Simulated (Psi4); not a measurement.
# Run report: Si₂H₆, excited-state calculation

- system: Si₂H₆, SMILES [SiH3][SiH3]
- method: TDA (PBE0)/def2-TZVP, RKS (Psi4 1.11)

The geometry comes from this level: PBE0-D4/def2-TZVP.

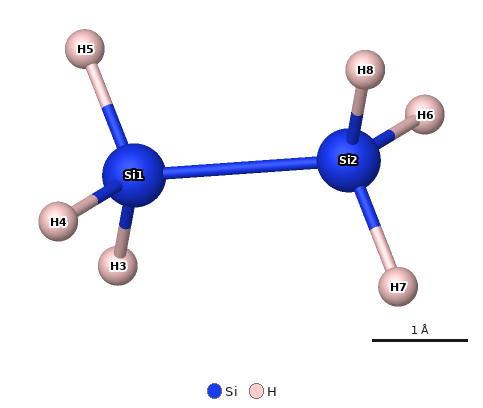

**Figure 1.** The structure (ball-and-stick view, seen at a tilt; atoms are numbered from 1 in the order of the input).

**Input (job.py)**
```python
import psi4

psi4.set_memory(1600000000)
psi4.set_num_threads(1)
psi4.core.set_output_file('psi4.out', False)

m = psi4.geometry("""
Si    -0.340500     0.490200    -1.004900
Si     0.363500    -0.504400     0.991000
H      0.833900     0.948200    -1.794900
H     -1.112900    -0.483900    -1.821900
H     -1.208000     1.664100    -0.717900
H      1.139000     0.468600     1.806300
H      1.228100    -1.680500     0.704000
H     -0.811000    -0.959200     1.782600
symmetry c1
""")

psi4.set_options({
    'basis': 'def2-TZVP',
    'puream': True,
    'scf_type': 'pk',
    'dft_radial_points': 99,
    'dft_spherical_points': 590,
    'save_jk': True,
})

from psi4.driver.procrouting.response.scf_response import tdscf_excitations
result, w = psi4.energy('pbe0', molecule=m, return_wfn=True)
states = tdscf_excitations(w, states=8, tda=True)
for k, s in enumerate(states, 1):
    print(f"root {k}: {s['EXCITATION ENERGY'] * 27.211386:.4f} eV  f = {s['OSCILLATOR STRENGTH (LEN)']:.4f}  {s['SYMMETRY']}")
print('E =', round(result, 9))
for k, v in sorted(psi4.core.scalar_variables().items()):
    print(f'{k:45s} {v:18.10f}')
```

Run on 1 thread of Intel Xeon (Sapphire Rapids), 16 GiB of memory available, shared host.

Launch command:
```bash
python job.py
```

**Log**
```
=> Loading Basis Set <=

    Name: DEF2-TZVP
    Role: ORBITAL
    Keyword: BASIS

         ---------------------------------------------------------
                                   SCF
                              RKS Reference
                        1 Threads,   1525 MiB Core
         ---------------------------------------------------------

  ==> Geometry <==

    Molecular point group: c1
    Full point group: C1

    Geometry (in Angstrom), charge = 0, multiplicity = 1:

       Center              X                  Y                   Z               Mass
    ------------   -----------------  -----------------  -----------------  -----------------
         SI          -0.352001625503     0.497301625503    -0.997948374497    27.976926534650
         SI           0.351998374497    -0.497298374497     0.997951625503    27.976926534650
         H            0.822398374497     0.955301625503    -1.787948374497     1.007825032230
         H           -1.124401625503    -0.476798374497    -1.814948374497     1.007825032230
         H           -1.219501625503     1.671201625503    -0.710948374497     1.007825032230
         H            1.127498374497     0.475701625503     1.813251625503     1.007825032230
         H            1.216598374497    -1.673398374497     0.710951625503     1.007825032230
         H           -0.822501625503    -0.952098374497     1.789551625503     1.007825032230

  Running in c1 symmetry.

  Rotational constants: A =      1.43167  B =      0.16934  C =      0.16934 [cm^-1]
  Rotational constants: A =  42920.40303  B =   5076.82377  C =   5076.82214 [MHz]
  Nuclear repulsion =   90.773081159957201

  Charge       = 0
  Multiplicity = 1
  Electrons    = 34
  Nalpha       = 17
  Nbeta        = 17

  ==> Algorithm <==

  SCF Algorithm Type is PK.
  DIIS enabled.
  MOM disabled.
  Fractional occupation disabled.
  Guess Type is SAD.
  Energy threshold   = 1.00e-06
  Density threshold  = 1.00e-06
  Integral threshold = 1.00e-12

  ==> Primary Basis <==

  Basis Set: DEF2-TZVP
    Blend: DEF2-TZVP
    Number of shells: 50
    Number of basis functions: 110
    Number of Cartesian functions: 120
    Spherical Harmonics?: true
    Max angular momentum: 3

  ==> DFT Potential <==

   => LibXC <=

    Version 7.1.2

   => Composite Functional: PBE0 <=

    PBE0 Hyb-GGA Exchange-Correlation Functional

    Deriv               =              1
    GGA                 =           TRUE
    Meta                =          FALSE

    Exchange Hybrid     =           TRUE
    MP2 Hybrid          =          FALSE

   => Exchange Functionals <=

    0.7500   Perdew, Burke & Ernzerhof

   => Exact (HF) Exchange <=

    0.2500               HF

   => Correlation Functionals <=

    1.0000   Perdew, Burke & Ernzerhof

   => LibXC Density Thresholds  <==

    XC_HYB_GGA_XC_PBEH:  1.00E-15

   => Molecular Quadrature <=

    Radial Scheme          =       TREUTLER
    Pruning Scheme         =           NONE
    Nuclear Scheme         =       TREUTLER

    Blocking Scheme        =         OCTREE
    BS radius alpha        =              1
    Pruning alpha          =              1
    Radial Points          =             99
    Spherical Points       =            590
    Total Points           =         445326
    Total Blocks           =           3186
    Max Points             =            256
    Max Functions          =            109
    Weights Tolerance      =       1.00E-15

  ==> Integral Setup <==

  Using in-core PK algorithm.
   Calculation information:
      Number of atoms:                   8
      Number of AO shells:              50
      Number of primitives:             90
      Number of atomic orbitals:       120
      Number of basis functions:       110

      Integral cutoff                 1.00e-12
      Number of threads:                 1

  Performing in-core PK
  Using 37277130 doubles for integral storage.
  We computed 731943 shell quartets total.
  Whereas there are 813450 unique shell quartets.

  ==> DiskJK: Disk-Based J/K Matrices <==

    J tasked:                  Yes
    K tasked:                  Yes
    wK tasked:                  No
    Memory [MiB]:             1117
    Schwarz Cutoff:          1E-12

  Cached 2.4% of DFT collocation blocks in 0.028 [GiB].

  Minimum eigenvalue in the overlap matrix is 2.1100782520E-03.
  Reciprocal condition number of the overlap matrix is 4.0508698784E-04.
    Using symmetric orthogonalization.

  ==> Pre-Iterations <==

  SCF Guess: Superposition of Atomic Densities via on-the-fly atomic UHF (no occupation information).

   -------------------------
    Irrep   Nso     Nmo
   -------------------------
     A        110     110
   -------------------------
    Total     110     110
   -------------------------

  ==> Iterations <==

                        Total Energy        Delta E     RMS |[F,P]|

   @RKS iter SAD:  -581.84641865705817   -5.81846e+02   0.00000e+00
   @RKS iter   1:  -582.27392630399959   -4.27508e-01   3.78648e-03 DIIS/ADIIS
   @RKS iter   2:  -582.30887241573703   -3.49461e-02   2.52712e-03 DIIS/ADIIS
   @RKS iter   3:  -582.33785492460891   -2.89825e-02   2.07423e-04 DIIS/ADIIS
   @RKS iter   4:  -582.33822568209700   -3.70757e-04   5.34945e-05 DIIS
   @RKS iter   5:  -582.33825121565371   -2.55336e-05   2.54825e-06 DIIS
   @RKS iter   6:  -582.33825128993215   -7.42784e-08   4.45968e-07 DIIS
  Energy and wave function converged.

  ==> Post-Iterations <==

   Electrons on quadrature grid:
      Ntotal   =   33.9999998044 ; deviation = -1.956e-07

    Orbital Energies [Eh]
    ---------------------

    Doubly Occupied:

       1A    -66.240416     2A    -66.240411     3A     -5.324186
       4A     -5.324097     5A     -3.657804     6A     -3.657386
       7A     -3.657386     8A     -3.657331     9A     -3.657331
      10A     -3.657192    11A     -0.585387    12A     -0.520929
      13A     -0.376517    14A     -0.376510    15A     -0.351511
      16A     -0.351503    17A     -0.308250

    Virtual:

      18A      0.010946    19A      0.010950    20A      0.018850
      21A      0.035002    22A      0.053638    23A      0.053644
      24A      0.082031    25A      0.136074    26A      0.154625
      27A      0.154626    28A      0.192107    29A      0.192108
      30A      0.192788    31A      0.192790    32A      0.196848
      33A      0.289418    34A      0.315469    35A      0.315474
      36A      0.325285    37A      0.325287    38A      0.351987
      39A      0.362806    40A      0.362810    41A      0.400721
      42A      0.467011    43A      0.499624    44A      0.499636
      45A      0.517692    46A      0.602056    47A      0.667639
      48A      0.667644    49A      0.869639    50A      0.883051
      51A      0.883057    52A      0.902784    53A      0.916005
      54A      0.961322    55A      0.961323    56A      1.010325
      57A      1.010327    58A      1.023390    59A      1.023395
      60A      1.049669    61A      1.088139    62A      1.088143
      63A      1.113567    64A      1.124357    65A      1.124361
      66A      1.158982    67A      1.186977    68A      1.186980
      69A      1.242541    70A      1.322710    71A      1.366191
      72A      1.366194    73A      1.379765    74A      1.379770
      75A      1.568976    76A      1.571982    77A      1.571988
      78A      1.834154    79A      1.850186    80A      1.850191
      81A      1.909517    82A      1.909529    83A      1.919143
      84A      1.954367    85A      1.954402    86A      1.968564
      87A      1.980055    88A      2.019552    89A      2.019573
      90A      2.087337    91A      2.281806    92A      2.338181
      93A      2.350114    94A      2.350124    95A      2.391495
      96A      2.391501    97A      2.571969    98A      2.685723
      99A      2.809231   100A      2.809261   101A      2.890725
     102A      2.890746   103A      6.187306   104A      6.187329
     105A      6.216657   106A      6.216678   107A      6.274405
     108A      6.394003   109A     10.547459   110A     10.682120

    Final Occupation by Irrep:
              A
    DOCC [    17 ]
    NA   [    17 ]
    NB   [    17 ]

  @RKS Final Energy:  -582.33825128993215

   => Energetics <=

    Nuclear Repulsion Energy =             90.7730811599572007
    One-Electron Energy =                -986.8946871918994930
    Two-Electron Energy =                 346.8699452183501535
    DFT Exchange-Correlation Energy =     -33.0865904763401275
    Empirical Dispersion Energy =           0.0000000000000000
    VV10 Nonlocal Energy =                  0.0000000000000000
    Total Energy =                       -582.3382512899322592

Computation Completed

Properties will be evaluated at   0.000000,   0.000000,   0.000000 [a0]

Properties computed using the SCF density matrix

 Multipole Moments:

 ------------------------------------------------------------------------------------
     Multipole            Electronic (a.u.)      Nuclear  (a.u.)        Total (a.u.)
 ------------------------------------------------------------------------------------

 L = 1.  Multiply by 2.5417464519 to convert [e a0] to [Debye]
 Dipole X            :         -0.0001241            0.0000845           -0.0000396
 Dipole Y            :          0.0001281           -0.0000845            0.0000436
 Dipole Z            :          0.0001315           -0.0000845            0.0000469
 Magnitude           :                                                    0.0000753

 ------------------------------------------------------------------------------------

	total time  =         21 seconds =       0.35 minutes

******************************************************************************************
**********                               WARNING                                **********
**********       The names of excited state variables changed between 1.5       **********
**********     and 1.6. For a quick solution, remove the symmetry specifier     **********
**********   from the variable name. For full details, see 'Notes on Psivars'   **********
**********                        in the documentation.                         **********
******************************************************************************************

         ---------------------------------------------------------
                         TDSCF excitation energies
         ---------------------------------------------------------

  ==> Options <==

     Residual threshold  : 1.0000e-04
     Initial guess       : denominators
     Reference           : RHF
     Solver type         : TDA (Davidson)

  ==> Requested Excitations <==

      8 singlet states with A symmetry

  ==> Seeking the lowest 8 singlet states with A symmetry

                         Generalized Davidson Solver

  ==> Options <==

    Max number of iterations        = 60
    Eigenvector tolerance           = 1.0000e-04
    Max number of expansion vectors = 1600

  => Iterations <=
                           Max[D[value]]     Max[|R|]   # vectors
  DavidsonSolver iter   1:   3.24111e-01  6.39393e-02     32
  DavidsonSolver iter   2:   5.49081e-03  1.25832e-02     40
  DavidsonSolver iter   3:   1.43982e-04  2.88086e-03     48
  DavidsonSolver iter   4:   2.65004e-06  4.10268e-04     56
  DavidsonSolver iter   5:   7.39805e-08  9.47148e-05     59      Converged

******************************************************************************************
**********                               WARNING                                **********
**********  Length-gauge rotatory strengths are **NOT** gauge-origin invariant  **********
******************************************************************************************

                                    Excitation Energy         Total Energy        Oscillator Strength             Rotatory Strength
     #   Sym: GS->ES (Trans)        au              eV              au          au (length)    au (velocity)    au (length)    au (velocity)
    ---- -------------------- --------------- --------------- --------------- --------------- --------------- --------------- ---------------
     1        A->A (1 A)       0.27466         7.47383        -582.06359       0.0249          0.0000          0.0003         -0.0000
     2        A->A (1 A)       0.27466         7.47391        -582.06359       0.0249          0.0000          0.0003         -0.0000
     3        A->A (1 A)       0.29472         8.01980        -582.04353       0.4647          0.3392          0.0009          0.0008
     4        A->A (1 A)       0.29922         8.14224        -582.03903       0.0000          0.0000          0.0000          0.0000
     5        A->A (1 A)       0.30704         8.35493        -582.03121       0.0000          0.0000         -0.0001          0.0000
     6        A->A (1 A)       0.30704         8.35508        -582.03121       0.0000          0.0000         -0.0001          0.0000
     7        A->A (1 A)       0.30801         8.38129        -582.03024       0.0000          0.0000          0.0000          0.0000
     8        A->A (1 A)       0.32160         8.75113        -582.01665       0.0747          0.0327         -0.0001         -0.0001

Contributing excitations
Only contributions with abs(coeff) > 1.00e-01 will be printed:

Excited State    1 (1 A):   0.27466 au   165.89 nm f = 0.0249
  Sums of squares: Xssq =  1.000000e+00
     15a  ->  18a     0.128633 ( 1.655%)
     16a  ->  19a     0.128667 ( 1.656%)
     16a  ->  20a     0.141040 ( 1.989%)
     17a  ->  18a    -0.939106 (88.192%)

Excited State    2 (1 A):   0.27466 au   165.89 nm f = 0.0249
  Sums of squares: Xssq =  1.000000e+00
     15a  ->  19a    -0.128631 ( 1.655%)
     15a  ->  20a     0.141004 ( 1.988%)
     16a  ->  18a     0.128684 ( 1.656%)
     17a  ->  19a    -0.939109 (88.192%)

Excited State    3 (1 A):   0.29472 au   154.60 nm f = 0.4647
  Sums of squares: Xssq =  1.000000e+00
     15a  ->  19a    -0.270790 ( 7.333%)
     16a  ->  18a    -0.270851 ( 7.336%)
     17a  ->  20a    -0.910429 (82.888%)

Excited State    4 (1 A):   0.29922 au   152.27 nm f = 0.0000
  Sums of squares: Xssq =  1.000000e+00
     13a  ->  19a     0.112151 ( 1.258%)
     14a  ->  18a     0.112160 ( 1.258%)
     17a  ->  21a    -0.982680 (96.566%)

Excited State    5 (1 A):   0.30704 au   148.40 nm f = 0.0000
  Sums of squares: Xssq =  1.000000e+00
     17a  ->  22a    -0.996938 (99.389%)

Excited State    6 (1 A):   0.30704 au   148.39 nm f = 0.0000
  Sums of squares: Xssq =  1.000000e+00
     17a  ->  23a     0.996939 (99.389%)

Excited State    7 (1 A):   0.30801 au   147.93 nm f = 0.0000
  Sums of squares: Xssq =  1.000000e+00
     15a  ->  18a     0.690724 (47.710%)
     15a  ->  19a    -0.115201 ( 1.327%)
     16a  ->  18a    -0.115265 ( 1.329%)
     16a  ->  19a    -0.690828 (47.724%)

Excited State    8 (1 A):   0.32160 au   141.68 nm f = 0.0747
  Sums of squares: Xssq =  1.000000e+00
     14a  ->  21a     0.205749 ( 4.233%)
     15a  ->  18a     0.468478 (21.947%)
     15a  ->  19a    -0.200571 ( 4.023%)
     16a  ->  18a     0.200691 ( 4.028%)
     16a  ->  19a     0.468319 (21.932%)
     16a  ->  20a    -0.636865 (40.560%)
     16a  ->  24a     0.138715 ( 1.924%)

******************************************************************************************
**********                               WARNING                                **********
**********       The names of excited state variables changed between 1.5       **********
**********     and 1.6. For a quick solution, remove the symmetry specifier     **********
**********   from the variable name. For full details, see 'Notes on Psivars'   **********
**********                        in the documentation.                         **********
******************************************************************************************
```

**Standard output**
```
root 1: 7.4738 eV  f = 0.0249  A
root 2: 7.4739 eV  f = 0.0249  A
root 3: 8.0198 eV  f = 0.4647  A
root 4: 8.1422 eV  f = 0.0000  A
root 5: 8.3549 eV  f = 0.0000  A
root 6: 8.3551 eV  f = 0.0000  A
root 7: 8.3813 eV  f = 0.0000  A
root 8: 8.7511 eV  f = 0.0747  A
E = -582.33825129
CURRENT ENERGY                                   -582.3382512899
CURRENT REFERENCE ENERGY                         -582.3382512899
DD SOLVATION ENERGY                                 0.0000000000
DFT FUNCTIONAL TOTAL ENERGY                      -582.3382512899
DFT TOTAL ENERGY                                 -582.3382512899
DFT VV10 ENERGY                                     0.0000000000
DFT XC ENERGY                                     -33.0865904763
GRID ELECTRONS ALPHA                               16.9999999022
GRID ELECTRONS BETA                                16.9999999022
GRID ELECTRONS TOTAL                               33.9999998044
NUCLEAR REPULSION ENERGY                           90.7730811600
ONE-ELECTRON ENERGY                              -986.8946871919
PCM POLARIZATION ENERGY                             0.0000000000
PE ENERGY                                           0.0000000000
SCF ITERATION ENERGY                             -582.3382512899
SCF ITERATIONS                                      6.0000000000
SCF TOTAL ENERGY                                 -582.3382512899
TWO-ELECTRON ENERGY                               346.8699452184
XC GRID RADIAL POINTS                              99.0000000000
XC GRID SPHERICAL POINTS                          590.0000000000
XC GRID TOTAL POINTS                           445326.0000000000
```

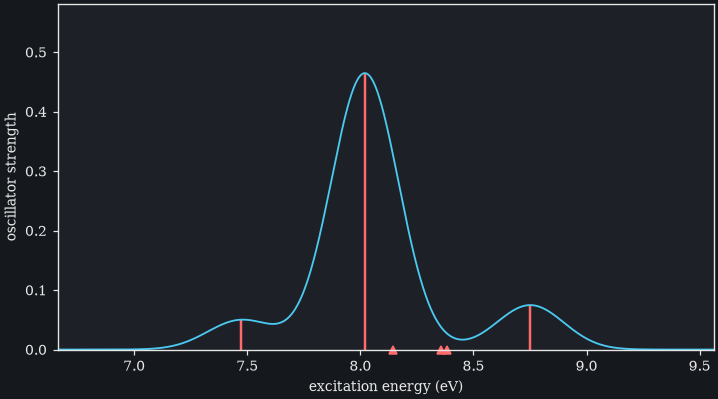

**Figure 2.** Computed excitations as sticks (degenerate states added up, dark ones marked on the axis), with a Gaussian envelope of 0.35 eV full width at half maximum, scaled to the tallest. Of the 8 states the lowest lies at 7.47 eV (f = 0.025); the strongest line is at 8.02 eV, or 155 nm (f = 0.465).

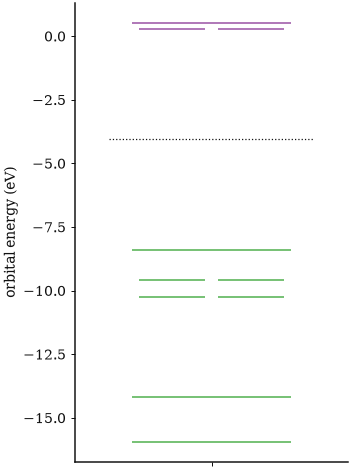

**Figure 3.** Orbital energies near the frontier; the dotted line parts filled from empty levels, and levels within 0.02 eV of each other stand side by side. Highest filled −8.39 eV, lowest empty 0.30 eV, 8.69 eV apart.

**Results in brief**

```tsv
quantity	value
outcome	converged
total energy	−582.338251 hartree
basis functions	110
HOMO	−8.39 eV
LUMO	0.30 eV
dipole moment	0.00 D
lowest excitation	7.47 eV
wall time	82 s
peak memory	0.59 GiB
```
